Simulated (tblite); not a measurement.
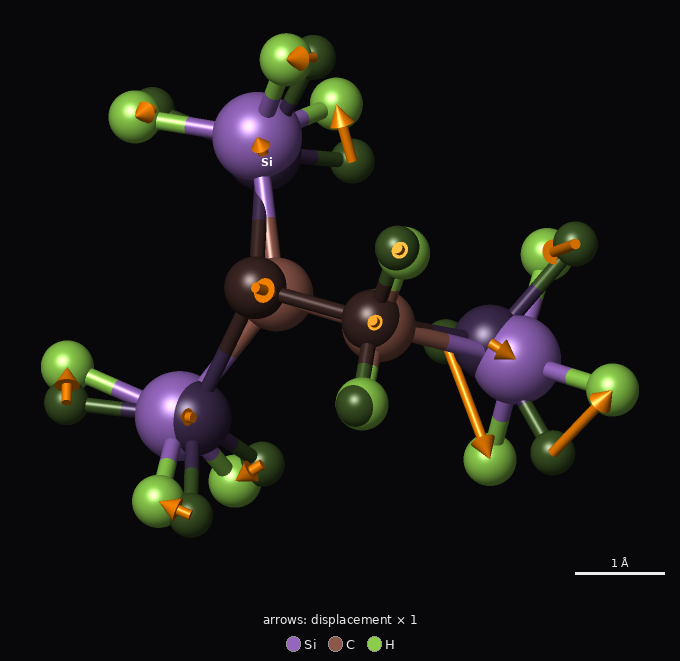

This is a relaxation of C₂H₁₁Si₃ (multiplicity 2). The starting structure is drawn faded, the final one solid; orange arrows show the displacements, at their true length. The two geometries are superimposed by the best rigid fit.

A ball-and-stick model, seen at a tilt.

The calculation used tblite 0.8.0, GFN2-xTB geometry optimisation, gas phase. 

Describe the change and its energy.

Over 97 geometry steps the energy falls by 15.9 kcal/mol. An H atom moves most after the best rigid fit: 1.52 Å. Largest moves by element: H 1.52 Å, C 0.42 Å, Si 0.35 Å. Near-neighbour distances that change, for instance: Si–Si 3.367 → 3.876 Å, C–Si 1.860 → 1.929 Å, C–C 1.524 → 1.470 Å, C–Si 1.816 → 1.866 Å. Bond angles that change, for instance: C–C–Si 109.3° → 118.4°, H–Si–H 103.0° → 109.9°, C–Si–H 116.2° → 109.6°. Among other motions, groups turn about C–Si by about 50°.

Cost: the GFN2-xTB geometry optimisation behind this (16 atoms in its input) took 0.56 s of wall time on one thread of Arm Neoverse V2, with a peak memory of 0.18 GiB. The host was shared with other jobs.
